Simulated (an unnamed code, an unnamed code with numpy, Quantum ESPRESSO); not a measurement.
# Quantum ESPRESSO and the unnamed code on the carriers of LaP (invented, zincblende type), part 5 of 5

Aim: do two plane-wave programs agree on the gap, masses and deformation potentials of LaP (invented, zincblende type)?

Quantum ESPRESSO 7.5 and the unnamed code; DFT PBE, scalar-relativistic, plane waves, SSSP efficiency pseudopotentials (the session's first sound run).

So far. Step 6 (Deformation potentials, Quantum ESPRESSO): One per cent more volume, by uniform scaling, moves the gap of 1.52 eV by +6 meV. Step 9 (Bands over the whole zone, the unnamed code): The path shows a direct gap of 1.53 eV (valence top at W, conduction bottom at W).

## 10. Effective masses, the unnamed code

Level of this step: DFT PBE, scalar-relativistic, plane waves, PAW; PAW set soft_1 (unnamed code).

input.yaml

```yaml
crystal:
  lattice:
    - [0.0, 3.314204307, 3.314204307]
    - [3.314204307, 0.0, 3.314204307]
    - [3.314204307, 3.314204307, 0.0]
  atoms:
    - { symbol: La, position: [0.0, 0.0, 0.0] }
    - { symbol: P, position: [0.25, 0.25, 0.25] }
kpoints:
  mp_grid: { grid: [6, 6, 6] }
hamiltonian:
  xc: pbe
  pseudopotentials: { kind: paw, paw: { folder: soft_1 } }
scf:
  occupations: { method: gaussian, width: 0.01 }
  n_extra_bands: 8
output:
  eigenvalues: true
  eigenstates:
    kpoints:
      - [0.0, 0.385798407, -0.385798407]
      - [0.0, 0.390018183, -0.381578631]
      - [0.004219776, 0.385798407, -0.381578631]
      - [0.004219776, 0.390018183, -0.385798407]
      - [0.002983832, 0.38878224, -0.379830743]
      - [-0.002983832, 0.38878224, -0.385798407]
      - [0.002983832, 0.391766072, -0.382814575]
      - [-0.002983832, 0.385798407, -0.382814575]
      [... 204 more points cut here ...]
checkpoint:
  read: start.run
  write: ck
  compress: false
  write_wavefunctions: false
  write_every: 100000
```

On the command line:

```console
dft run input.yaml --threads 4 --pin off --max-ram 9216MiB --backend cpu --events-out ev --progress --plain --runs-dir out
```

Numbers of over 12 decimals in the logs are rounded to 6 here.

The log of the run:

```text
[...]
Crystal: 2 atoms, lattice volume = 72.806 Å³
Basis set: ecut = 420 eV, 1411 PW (Γ)
Bands: 16, of which v1, the nominal top of the filled ones, is band 8 counted from 1 (7 counted from 0)
Symmetry: 24 space group operations
[...]
k-points: 16 of 216 (time reversal used)
[...]
--- Band table (eV; the first three rows and the last of 16) ---
  k-point 0: bands = [... 4 lower, -2.7802, 4.3782, 4.3782, 4.3782, 7.3472, 8.3915, 8.3915, 8.3915, ... 4 higher]
  k-point 1: bands = [... 4 lower, -2.6268, 4.2331, 4.4900, 4.4900, 7.7412, 8.2644, 8.2644, 8.3696, ... 4 higher]
  k-point 2: bands = [... 4 lower, -2.3479, 4.2940, 4.6882, 4.6882, 8.0250, 8.1955, 8.1955, 8.3257, ... 4 higher]
  k-point 15: bands = [... 4 lower, -2.0216, 4.1089, 5.0505, 5.5992, 7.1508, 8.1268, 8.2894, 8.3846, ... 4 higher]
[key lines of the parts left out:]
SCF converged after 2 iterations
Free energy (F): -7008.248761 eV
Fermi energy:    6.375025 eV
```

Run time: 2.6 s. Hardware: 4 threads of AMD EPYC 9R14 (Zen 4), shared host; peak memory 0.47 GiB; 9.6 s of CPU time.

Numbers from this step:

* gap: 1.525 eV
* least direct gap at the extrema: 1.526 eV

Principal masses from central differences at 0.008 and 0.03 1/Å; none where several bands meet, where no mass tensor could be fitted or where the gap at the point is too small for a parabola. Band extrema:

```
      band               point      k1      k2       k3  valleys in the zone  degeneracy  E - E_VBM (eV)  direct gap there (eV)  m1 (m_e)  m2 (m_e)  m3 (m_e)  DOS mass of one valley (m_e)  conductivity mass (m_e)  non-parabolicity (1/eV)
conduction     (0,-0.61,-0.39)       0  0.3858  -0.3858                   12           1           1.525                  1.757     0.509     0.707      5.92                          1.29                    0.845                        -
conduction                   W    0.25    -0.5    -0.25                    6           1           1.526                  1.526      1.39      1.39      3.74                          1.93                     1.75                        -
conduction  (0.07,-0.58,-0.35)  0.0677  0.4179  -0.3502                   24           1            1.53                  1.663     0.528     0.744      49.6                          2.69                     0.92                        -
   valence   (0.24,-0.5,-0.26)  0.2428    -0.5  -0.2572                   12           1               0                  1.526     0.783     0.791      53.2                          3.21                     1.17                        -
```

Cartesian directions of the cell. Directional masses, by row:

```
      band               point  branch from the edge  offset from the edge (eV)  m along 100 (m_e)  m along 010 (m_e)  m along 001 (m_e)  m along 110 (m_e)  m along 101 (m_e)  m along 011 (m_e)  m along 111 (m_e)
conduction     (0,-0.61,-0.39)                     1                          0              0.506               1.26               1.26              0.727              0.727               5.89                1.3
conduction                   W                     1                          0               1.38               3.69               1.38               2.03               1.38               2.03               1.76
conduction  (0.07,-0.58,-0.35)                     1                          0              0.526                1.7               1.28              0.809              0.748                 35               1.54
   valence   (0.24,-0.5,-0.26)                     1                          0              0.791               53.4              0.783               1.56              0.787               1.54               1.17
```

The refined gap is 1.525 eV, 26 meV under the value on the ground-state mesh, which misses an extremum. Spin–orbit coupling is left out, and with these heavy atoms it can move the edges and change the masses.

## 11. Transport from the interpolated bands, the unnamed code

This step: DFT PBE, scalar-relativistic, plane waves, PAW; PAW set soft_1 (unnamed code with numpy post-processing).

Numbers from this step:

- hole density-of-states mass at 300 K: 8.62 m_e, all valleys
- electron density-of-states mass at 300 K: 10.3 m_e, all valleys; rough where light
- gap used: 1.525 eV

Mean of the diagonal. Table of Seebeck coefficient by n-type doping:

```
n-type doping (cm^-3)  300 K (μV/K)  600 K (μV/K)  900 K (μV/K)
               1.0e17          -957         -1012          -186
               1.0e18          -759          -814          -794
               3.0e18          -664          -720          -741
               1.0e19          -560          -616          -642
               3.0e19          -466          -521          -548
               1.0e20          -362          -417          -444
               3.0e20          -268          -323          -349
               1.0e21          -166          -219          -245
```

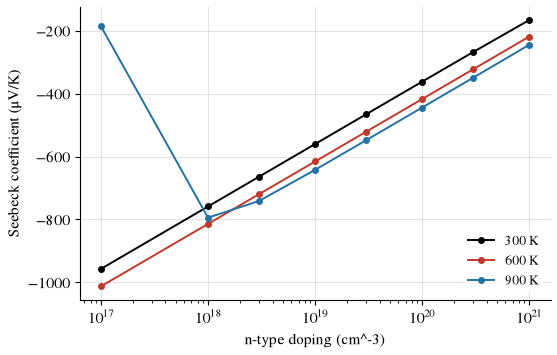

Seebeck coefficient against n-type doping.

Mean of the diagonal. The Seebeck coefficient by p-type doping:

```
p-type doping (cm^-3)  300 K (μV/K)  600 K (μV/K)  900 K (μV/K)
               1.0e17           934           992           451
               1.0e18           735           794           801
               3.0e18           640           699           729
               1.0e19           537           595           628
               3.0e19           442           500           533
               1.0e20           338           397           430
               3.0e20           244           302           335
               1.0e21           143           199           231
```

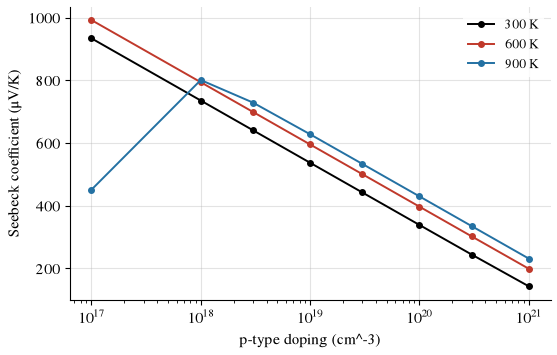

Seebeck coefficient against p-type doping.

Settings: bands on 18×18×18 points, 1247 star functions (5 a point), sums on 108×108×108; no shift of the gap.

The thermal density-of-states mass of electrons, 10 mₑ, differs from 6.8 mₑ from the curvature and the valley count: further valleys within a few kT add their states.

## 12. Deformation potentials, the unnamed code

This step gave:

| Quantity | Value |
| --- | --- |
| bulk modulus | 46 GPa |
| conduction volume potential | 3.695 eV, from the deepest semicore band |
| valence volume potential | 2.905 eV, from the deepest semicore band |
| C11 | 48.9 GPa |
| C12 | 44.6 GPa |
| effective acoustic potentials | 3.7 eV, electrons, as the scattering model takes them: the volume part, with a shear part where a uniaxial potential or b and d were obtained; below cubic symmetry the r.m.s. over the strain directions that were run, each counted once |
| volume deformation potential of the gap | 0.791 eV, dE_gap/dlnV |
| pressure coefficient of the gap | -17.2 meV/GPa |

Central differences at +-0.005; hydro per unit volume strain; trig: xy = yz = xz; mean over a degenerate set; potential at the nuclei: smooth potential under a Gaussian of 0.2 Å, mean over atoms; neither reference gives absolute potentials. Deformation, by row:

```
strain        band               point  kx (Å⁻¹)  ky (Å⁻¹)  kz (Å⁻¹)  dE/d(strain), from the electrostatic potential at the nuclei (eV)  the same from the deepest semicore band (eV)  lowest branch less the mean (eV)  highest branch less the mean (eV)
 hydro  conduction     (0,-0.61,-0.39)     0.948    -0.217     0.217                                                              2.361                                         3.695                                 -                                  -
 hydro  conduction                   W     0.948    -0.474         0                                                              2.176                                          3.51                                 -                                  -
 hydro  conduction  (0.07,-0.58,-0.35)     0.948    -0.284     0.156                                                              2.329                                         3.663                                 -                                  -
 hydro     valence   (0.24,-0.5,-0.26)     0.948     -0.46         0                                                              1.571                                         2.905                                 -                                  -
    zz  conduction     (0,-0.61,-0.39)     0.948    -0.217     0.217                                                              2.849                                         4.182                                 -                                  -
    zz  conduction     (0,-0.61,-0.39)    -0.217     0.217    -0.948                                                               1.39                                         2.723                                 -                                  -
    zz  conduction                   W     0.948    -0.474         0                                                              1.371                                         2.704                                 -                                  -
    zz  conduction                   W    -0.948         0    -0.474                                                              3.793                                         5.126                                 -                                  -
    zz  conduction  (0.07,-0.58,-0.35)     0.948    -0.284     0.156                                                              2.486                                         3.819                                 -                                  -
    zz  conduction  (0.07,-0.58,-0.35)    -0.948     0.156    -0.284                                                              3.159                                         4.492                                 -                                  -
    zz  conduction  (0.07,-0.58,-0.35)    -0.284     0.156    -0.948                                                              1.347                                          2.68                                 -                                  -
    zz     valence   (0.24,-0.5,-0.26)     0.948     -0.46         0                                                              2.538                                         3.871                                 -                                  -
    zz     valence   (0.24,-0.5,-0.26)    -0.948         0     -0.46                                                             -0.365                                         0.967                                 -                                  -
    zz     valence   (0.24,-0.5,-0.26)     -0.46         0    -0.948                                                              2.546                                         3.878                                 -                                  -
  trig  conduction     (0,-0.61,-0.39)     0.948    -0.217     0.217                                                               0.44                                         0.443                                 -                                  -
  trig  conduction     (0,-0.61,-0.39)     0.217    -0.948     0.217                                                             -0.459                                        -0.457                                 -                                  -
  trig  conduction                   W     0.948    -0.474         0                                                             -0.005                                        -0.003                                 -                                  -
  trig  conduction  (0.07,-0.58,-0.35)     0.948    -0.284     0.156                                                              0.382                                         0.384                                 -                                  -
  trig     valence   (0.24,-0.5,-0.26)     0.948     -0.46         0                                                              -0.01                                        -0.007                                 -                                  -
```

One per cent more volume, by uniform scaling, moves the gap of 1.53 eV by +8 meV.

## 13. Zone-centre phonons and dielectric response, the unnamed code

The force constants come from the linear response of the density to a displacement.

This step: DFT PBE, scalar-relativistic, plane waves, PAW; PAW set soft_1 (unnamed code).

input.yaml, the sections that differ from step 10:

```yaml
scf:
  occupations: { method: fixed }
output:
  eigenvalues: true
phonons:
  method: dfpt
  dielectric: true
  rigid_motions: translations
# crystal, kpoints, hamiltonian: as in step 10
# checkpoint: removed
```

The log of the run:

```text
[...]
Crystal: 2 atoms, lattice volume = 72.806 Å³
Basis set: ecut = 420 eV, 1411 PW (Γ), exchange–correlation on 64×64×64 points (8 copies of the dense FFT grid, shifted against one another)
Bands: 12, of which v1, the nominal top of the filled ones, is band 8 counted from 1 (7 counted from 0)
Symmetry: 24 space group operations
k-points: 46 of 216 (irreducible under 4 space group operations, time reversal used)
[...]
optical modes at Γ + LO–TO along q̂ = [1.0000, 0.0000, 0.0000]:
      ω (cm⁻¹)  modes    IR ((D/Å)²/amu)
[...]
optical modes at Γ + LO–TO along q̂ = [0.0000, 1.0000, 0.0000]:
      ω (cm⁻¹)  modes    IR ((D/Å)²/amu)
        228.39      2            19.1319
        295.05      1             9.5660
  optical modes at Γ + LO–TO along q̂ = [0.0000, 0.0000, 1.0000]:
      ω (cm⁻¹)  modes    IR ((D/Å)²/amu)
        228.39      2            19.1319
        295.05      1             9.5660
[key lines of the parts left out:]
SCF converged after 10 iterations
Free energy (F): -7008.248732 eV
Fermi energy:    5.599212 eV
```

The job ended after 8.5 s (4 threads; peak memory 0.6 GiB; 29 s of CPU time).

Numbers from this step:

```yaml
free_energy: -7008.2487 eV
vbm_k: 0.1667, -0.5, -0.3333
cbm_k: 0.3333, -0.5, -0.1667
gamma_frequencies: 0, 0, 0, 228.4, 228.4, 228.4 cm⁻¹ (negative: imaginary), no LO-TO term
point_group: -43m
```

ε∞:

```
8.03 0.00 0.00
0.00 8.03 0.00
0.00 0.00 8.03
```

ε₀ (ions relaxed, fixed cell):

```
13.40  0.00  0.00
 0.00 13.40  0.00
 0.00  0.00 13.40
```

Born charge (rows field, columns displacement) (e), principal values of the symmetric part by kind of site:

```
atom  atoms with these values    low  middle   high   mean
 La1                        1   3.24    3.24   3.24   3.24
  P2                        1  -3.24   -3.24  -3.24  -3.24
```

In full for P2:

```
-3.24  0.00  0.00
 0.00 -3.24  0.00
 0.00  0.00 -3.24
```

The ions raise the dielectric constant from 8.03 to 13.4, as means over the axes. At Γ itself the modes leave out the LO-TO term; with it the longitudinal polar modes lie above their transverse partners.

## 14. Results

```yaml
gap: 1.52 (Quantum ESPRESSO), 1.53 (unnamed code) eV
electron_conductivity_mass: 1.7 (Quantum ESPRESSO), 0.845 (unnamed code) mₑ
seebeck_n_type_1e19_cm_minus3_300_k: -559 (Quantum ESPRESSO), -560 (unnamed code) µV/K
seebeck_p_type_1e19_cm_minus3_300_k: 537 (Quantum ESPRESSO), 537 (unnamed code) µV/K
volume_deformation_potential_of_the_gap: 0.605 (Quantum ESPRESSO), 0.791 (unnamed code) eV
pressure_coefficient_of_the_gap: -13 (Quantum ESPRESSO), -17.2 (unnamed code) meV/GPa
bulk_modulus: 46.4 (Quantum ESPRESSO), 46 (unnamed code) GPa
c44: 9.8 (Quantum ESPRESSO), 9.8 (unnamed code) GPa
eps_infinity: 7.95 (Quantum ESPRESSO), 8.03 (unnamed code)
static_dielectric_constant: 13.2 (Quantum ESPRESSO), 13.4 (unnamed code)
```

What this shows: The gaps differ by 3 meV. Among the quantities of the table that exceed 0.2 in their units, and the masses, the largest relative difference is in the electron conductivity mass (50 %), and the median over these 10 is 0.9 %. The programs use different potentials, which explains part of the differences. Potentials of a single edge depend on each program's reference level, so only differences of edges are ranked here. The runs shown took, of CPU time, 48 s in the unnamed code, on shared hosts. The structure was relaxed in Quantum ESPRESSO beforehand. The strained runs behind the potentials are not shown. Semilocal functionals usually give gaps that are too small, and light masses that are too light along with them. Spin–orbit coupling is left out, which can shift and split bands of the heavier elements. The structure was built on a prototype and is not known to exist; its stability against other structures was not tested. A valley off the symmetry points is so flat that its masses mean little at room temperature.

[Launcher and loader lines and one remark on files are left out of these logs.]

[Logs are printed without paths, hosts, clocks, repeated set-up lines and the standing remarks that a program may print on its own settings, such as how far it seeks lower states.]

[Hosts, paths, dates, database ids (printed as entryN), source tags and the programs' standing remarks are cut or masked in the printed files.]
